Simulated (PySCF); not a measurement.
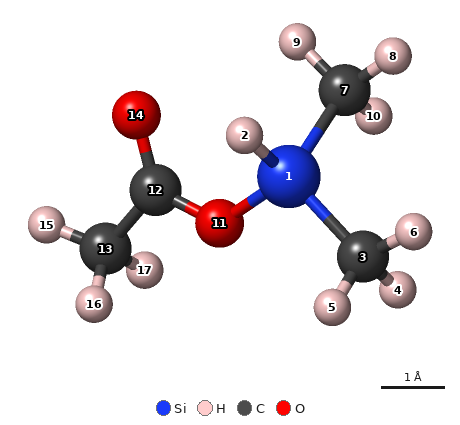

C₄H₁₀O₂Si, before the relaxation. A ball-and-stick model, seen at a tilt.

The start comes from GFN2-xTB. Its atoms were then displaced at random by about 0.03 Å.

Theory: PBE0-D3(BJ)/def2-SVP geometry optimisation, gas phase (PySCF).

```xyz
17

Si    0.7837    0.6005    0.4814
H     0.8305    0.7057    1.9200
C     2.3297    0.4263   -0.4217
H     2.3749    0.3379   -1.4817
H     2.8950   -0.4730   -0.0677
H     3.0231    1.3002   -0.2190
C    -0.2029    2.1611   -0.2170
H     0.3213    3.1174   -0.0118
H    -1.2319    2.2339    0.2737
H    -0.3533    2.0942   -1.2678
O    -0.0937   -0.7526    0.0873
C    -1.2691   -1.0509    0.4952
C    -1.8454   -2.3426   -0.1013
O    -1.9778   -0.3352    1.2225
H    -2.7144   -2.6852    0.3927
H    -1.0075   -3.0925    0.1298
H    -1.8906   -2.2458   -1.1543
```

Where does the relaxation end?

Answer. The largest move after the best rigid fit is that of O11, 0.13 Å. Largest moves by element: O 0.13 Å, H 0.12 Å, Si 0.10 Å, C 0.10 Å. Some distances before and after: Si1–C7 1.974 → 1.864 Å, Si1–C3 1.799 → 1.866 Å, Si1–O11 1.660 → 1.726 Å, O11–C12 1.279 → 1.337 Å. Among the angles between lasting bonds that change: Si1–C3–H4 123.0° → 110.8°, C12–C13–H16 101.4° → 110.0°, H2–Si1–C3 118.7° → 110.7°. Over 7 geometry steps the energy falls by 0.800 eV.

The structure at the end:

```xyz
17

Si    0.7362    0.6615    0.4196
H     0.8696    0.6650    1.9048
C     2.4060    0.4813   -0.3927
H     2.3054    0.4290   -1.4878
H     2.9126   -0.4340   -0.0509
H     3.0510    1.3401   -0.1490
C    -0.2043    2.1470   -0.1992
H     0.3342    3.0751    0.0498
H    -1.1994    2.1814    0.2671
H    -0.3270    2.1057   -1.2928
O    -0.0753   -0.7931   -0.0337
C    -1.2989   -1.0582    0.4351
C    -1.8208   -2.3810   -0.0418
O    -1.8996   -0.2982    1.1534
H    -2.7820   -2.5993    0.4364
H    -1.0908   -3.1732    0.1766
H    -1.9455   -2.3497   -1.1347
```

The end point in the same view:

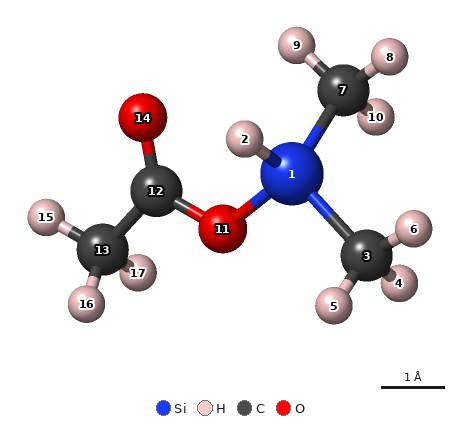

The PBE0-D3(BJ)/def2-SVP geometry optimisation behind this (17 atoms in its input) took 2.2 min (wall time) on one thread of AMD EPYC, with a peak memory of 0.65 GiB. The host was shared with other jobs, which can slow a run.
